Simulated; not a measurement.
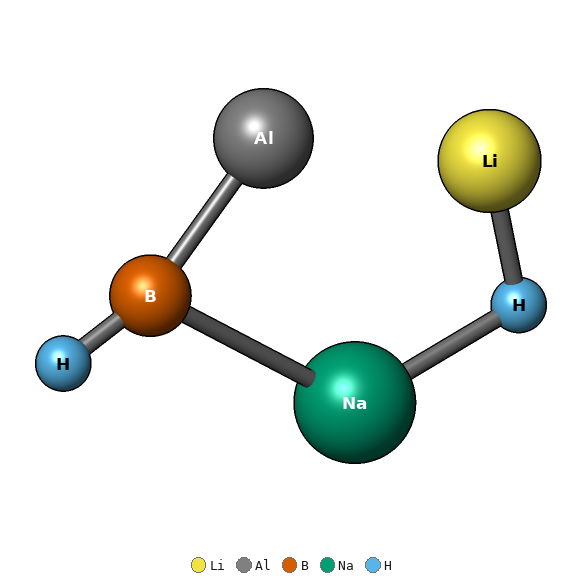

The geometry was computed by an optimisation with PBE0-D4/def2-TZVP. No frequency run is at hand to confirm it as a minimum. Properties computed with RKS PBE0-D4/def2-TZVPP.

Predict the main results.

The species is AlBH₂LiNa.
- HOMO energy (Kohn–Sham orbital): −4.46 eV
- LUMO energy (Kohn–Sham orbital): −2.69 eV
- HOMO–LUMO gap: 1.77 eV

Timing: the PBE0-D4/def2-TZVPP run behind this (6 atoms in its input) needed 3.1 s of wall time on 2 threads of Arm Neoverse V1. The host was shared, and the program was a development build.
